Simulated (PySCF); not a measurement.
## C3H13FGeN2O2Si2: NMR shielding calculation

C3H13FGeN2O2Si2, computed with GIAO mPW1PW91/6-31G* NMR shielding, non-relativistic, gas phase (PySCF 2.14.0).

The geometry comes from this level: GFN2-xTB. Figures and captions count atoms from 1; the log counts them from 0 in places.

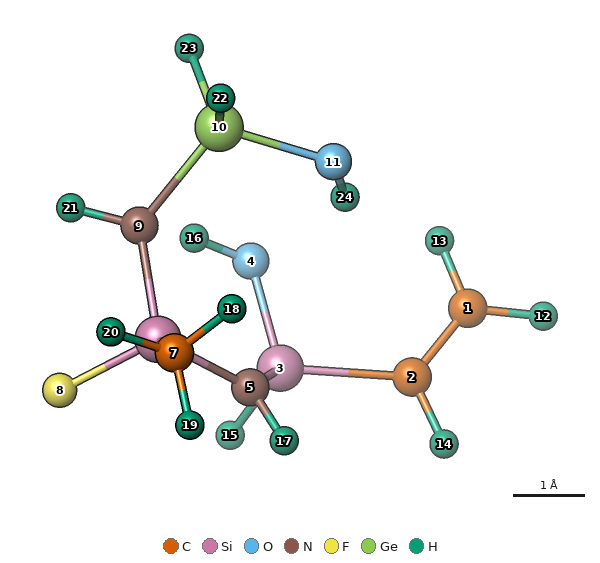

*The input geometry (ball-and-stick view, seen at a tilt; atoms are numbered from 1 in the order of the input). Sticks mark near contacts.*

Key numbers

```tsv
quantity	value
outcome	converged
total energy	−3137.870404 hartree
HOMO	−7.51 eV
LUMO	−0.03 eV
dipole moment	1.54 D
isotropic shielding, C	67.8 to 196.1 ppm
isotropic shielding, Si	422.1 to 427.9 ppm
isotropic shielding, O	290.0 to 312.5 ppm
isotropic shielding, N	214.7 to 228.9 ppm
isotropic shielding, F	318.3 ppm
hardware	1 CPU thread, shared host
wall time	51 s
peak memory	1.2 GiB
```

Remarks

Spin–orbit coupling is left out, which matters for the heavy atoms.

Input
```
{"job": {"xc": "mPW1PW91", "basis": "6-31G*", "kind": "nmr", "pop": false}, "charge": 0, "multiplicity": 1}
C      3.426785     1.330607    -0.106241
C      3.023246     0.075753    -0.225766
Si     1.491266    -0.470878    -1.171621
O      0.750632     0.868796    -1.711190
N      0.424949    -1.277318    -0.051328
Si    -1.291559    -1.311648    -0.073719
C     -1.998612    -1.872207     1.583642
F     -1.809561    -2.325244    -1.241175
N     -1.864364     0.210776    -0.669943
Ge    -1.795273     1.759873     0.310266
O     -0.236833     1.925342     1.008061
H      4.321375     1.608801     0.430543
H      2.874562     2.139815    -0.555145
H      3.624812    -0.701535     0.228814
H      1.799700    -1.359798    -2.297998
H     -0.200775     0.793799    -1.827723
H      0.865393    -1.917780     0.585467
H     -1.830802    -1.119630     2.348086
H     -1.550106    -2.801214     1.919561
H     -3.069109    -2.033625     1.504106
H     -2.676782     0.125724    -1.259504
H     -2.696356     1.783435     1.512300
H     -2.102163     2.866890    -0.672995
H      0.507840     1.721028     0.441058
```

The first line tells a small driver script what to run in PySCF; the rest is the geometry in Å.

Launch command:
```bash
OMP_NUM_THREADS=1 python <driver script> task.json out
```

Log
```
coarse grid: 93816 points
cycle   1  E = -3137.5563543534  dE =  7.705e-01  |g| = 1.297e+00  |ddm| = 4.579e+00
cycle   2  E = -3137.2154074796  dE =  3.409e-01  |g| = 1.870e+00  |ddm| = 2.485e+00
cycle   3  E = -3137.8623480197  dE = -6.469e-01  |g| = 1.907e-01  |ddm| = 1.638e+00
cycle   4  E = -3137.8693017066  dE = -6.954e-03  |g| = 6.810e-02  |ddm| = 1.996e-01
cycle   5  E = -3137.8701747540  dE = -8.730e-04  |g| = 2.026e-02  |ddm| = 6.455e-02
cycle   6  E = -3137.8702682636  dE = -9.351e-05  |g| = 4.580e-03  |ddm| = 2.052e-02
cycle   7  E = -3137.8702733216  dE = -5.058e-06  |g| = 1.004e-03  |ddm| = 4.682e-03
final grid: 196360 points
cycle   8  E = -3137.8704031944  dE =  1.957e-07  |g| = 1.524e-03  |ddm| = 2.692e-03
cycle   9  E = -3137.8704023941  dE =  8.003e-07  |g| = 2.409e-03  |ddm| = 3.091e-03
cycle  10  E = -3137.8704037111  dE = -1.317e-06  |g| = 1.332e-04  |ddm| = 1.901e-03
cycle  11  E = -3137.8704037153  dE = -4.196e-09  |g| = 2.660e-05  |ddm| = 1.270e-04
cycle  12  E = -3137.8704037154  dE = -1.701e-10  |g| = 5.295e-06  |ddm| = 2.696e-05
```

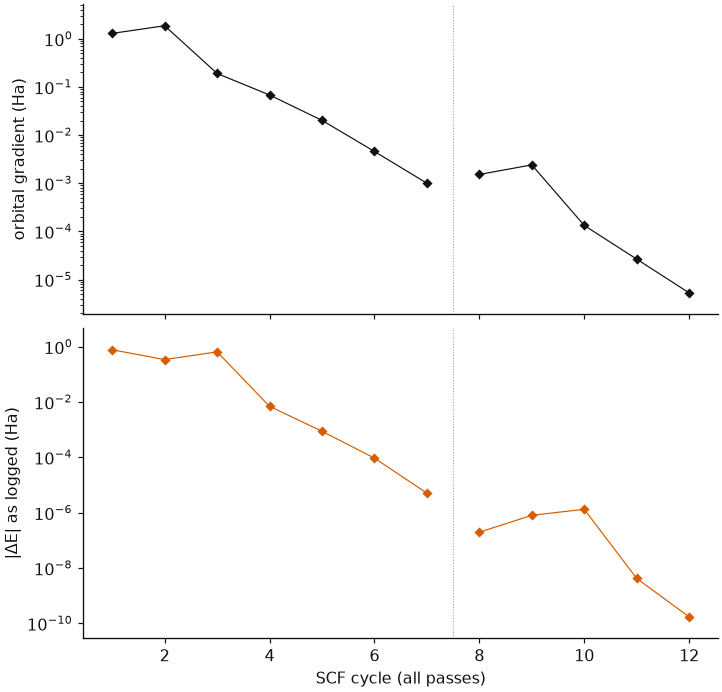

*Convergence of the self-consistent field: orbital gradient and size of the energy change against the SCF cycle. The dotted line marks the change from a coarse to the final integration grid.*

The first 7 cycles use a coarse grid, the final grid takes over at cycle 8, and the field converges after 12 cycles in all.

```
converged SCF energy = -3137.8704037154

GIAO shielding tensors (ppm)
atom      isotropic    diamagn.    paramagn.     s11        s22        s33       span
  0 C       67.765     257.260    -189.495    -44.140     64.656    182.779    226.919
  1 C       68.021     257.881    -189.861    -34.425     59.711    178.777    213.202
  2 Si     427.855     885.105    -457.251    394.903    424.718    463.943     69.040
  3 O      289.951     399.372    -109.422    259.386    273.701    336.766     77.380
  4 N      214.672     328.488    -113.815    187.151    210.414    246.453     59.302
  5 Si     422.060     882.419    -460.360    400.826    420.042    445.311     44.485
  6 C      196.149     254.289     -58.141    188.848    194.253    205.345     16.497
  7 F      318.291     468.869    -150.578    277.624    300.996    376.254     98.630
  8 N      228.945     320.500     -91.555    195.191    240.923    250.721     55.530
  9 Ge    1513.717    2761.173   -1247.456   1463.482   1469.253   1608.416    144.934
 10 O      312.528     394.622     -82.094    273.985    298.897    364.703     90.718
 11 H       26.138      28.377      -2.239     23.485     25.704     29.225      5.740
 12 H       26.166      33.418      -7.252     22.239     25.103     31.156      8.918
 13 H       26.453      29.267      -2.814     24.225     26.347     28.789      4.564
 14 H       26.551      30.006      -3.455     22.860     24.026     32.768      9.908
 15 H       29.008      34.296      -5.288     19.559     24.548     42.916     23.357
 16 H       32.063      34.463      -2.400     24.796     29.930     41.464     16.669
 17 H       32.075      33.439      -1.363     27.247     31.963     37.015      9.768
 18 H       32.398      30.742       1.657     27.549     29.987     39.660     12.111
 19 H       32.426      29.374       3.052     27.977     29.669     39.631     11.653
 20 H       32.663      30.907       1.756     24.327     29.212     44.449     20.123
 21 H       26.816      30.581      -3.764     20.162     21.315     38.972     18.810
 22 H       26.655      29.983      -3.327     19.974     20.705     39.288     19.314
 23 H       30.714      35.326      -4.611     19.710     27.328     45.105     25.395
```

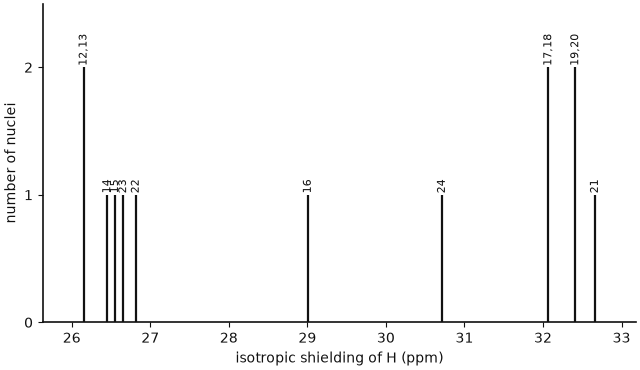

*Isotropic shieldings of the hydrogen nuclei in this fixed geometry, labelled by atom number; shielding grows to the right, so chemical shift grows to the left.*

The least shielded is H12 (26.1 ppm), the most shielded H21 (32.7 ppm).

Hardware: one thread of AMD EPYC 7B13. The machine was shared with other jobs.
